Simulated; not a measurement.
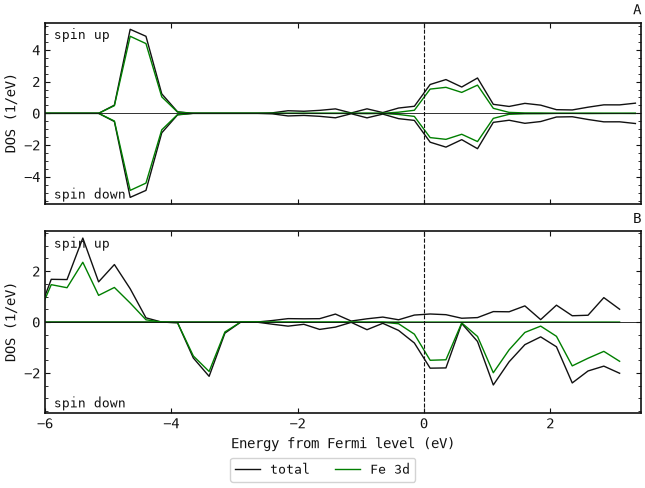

Spin-resolved densities of states of NaFeF₂ (slab), 4 atoms in the cell, in two magnetic states on the same cell (spin down negative; each from its own Fermi level). Method: DFT with r2SCAN, PAW plane waves, Ueff = 3.46 eV on Fe d, spin-polarised, 7×7×1 k mesh, 500 eV cutoff, Methfessel-Paxton smearing of 0.28 eV.

Which panel is which state: non-magnetic and ferromagnetic?

Answer. A is non-magnetic (metal); B is ferromagnetic (net moment 3.8 μB, local moments 3.9 μB in all, metal). Unequal spin channels mark a net moment; equal ones mean that moments cancel or are absent.

Which of these states is lowest in energy?

Answer. The ferromagnetic one; the non-magnetic state lies 427 meV an atom higher. Other orders weren't compared here.

Cost: of two timed runs behind this (inputs of 4 atoms), the shorter needed 76 s of wall time and the longer 4.1 min, on one thread (processor not recorded). The program was a development build.
